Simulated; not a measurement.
# blue phosphorene 3 layers: electron bands

Blue phosphorene 3 layers, a = 3.249 Å in the plane. These bands were computed with PBE (a plane-wave cutoff of 420 eV and 18 × 18 × 1 k-points). Zero is the top of the valence band.

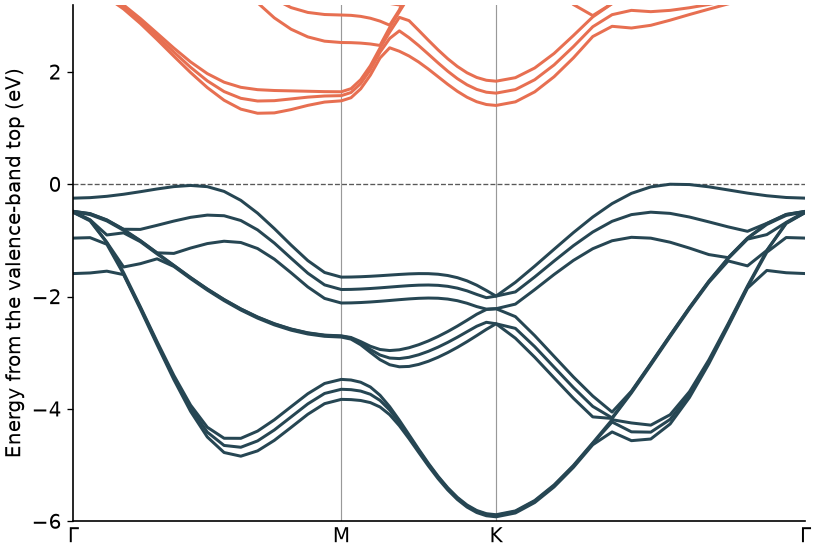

On the lines shown, the highest filled state is between Γ and K (about 44 % of the way from Γ), the lowest empty one between M and Γ (about 31 % of the way from M). The gap between them is 1.26 eV and indirect; the smallest vertical gap is 1.62 eV, between M and Γ (about 44 % of the way from M). The uppermost set of filled bands, nine in number, spans 5.9 eV on these lines. PBE as a rule gives too small a gap, so the measured one is probably larger.

Run time: 37 s on 2 threads of AMD EPYC (Zen 3), shared host (SCF, bands and DOS, PBE-D3(BJ), P, 6 atoms, k-mesh 18×18×1, cutoff 420 eV).
